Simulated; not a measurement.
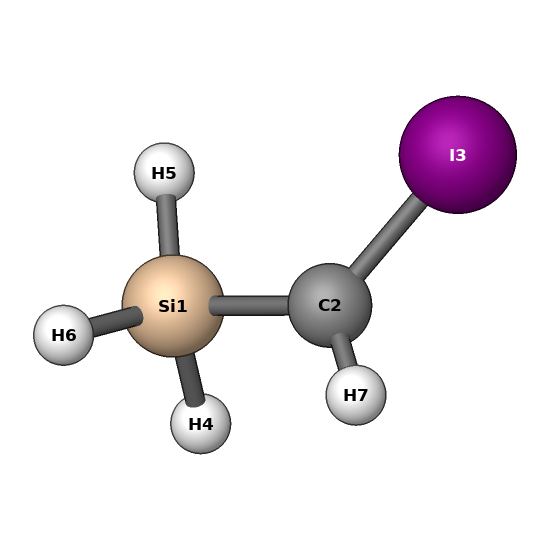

The questions are on Mulliken charges. Charge +1, singlet. The geometry was computed by an optimisation with PBE0-D4/def2-TZVP. No frequency run is at hand to confirm it as a minimum. Level of theory: RKS PBE0-D4/def2-TZVP, core potentials on I.

Give the Mulliken charges atom by atom.

| atom | value (e) |
| --- | --- |
| Si1 | 0.15 |
| C2 | −0.17 |
| I3 | 0.55 |
| H4 | 0.08 |
| H5 | 0.06 |
| H6 | 0.08 |
| H7 | 0.24 |

Mulliken values depend strongly on the basis set and can even reverse the polarity of a bond.

The PBE0-D4/def2-TZVP run behind this (7 atoms in its input) took 18 s on 2 threads of Arm Neoverse V2. The host was shared, so the time is rough. The program was a development build.
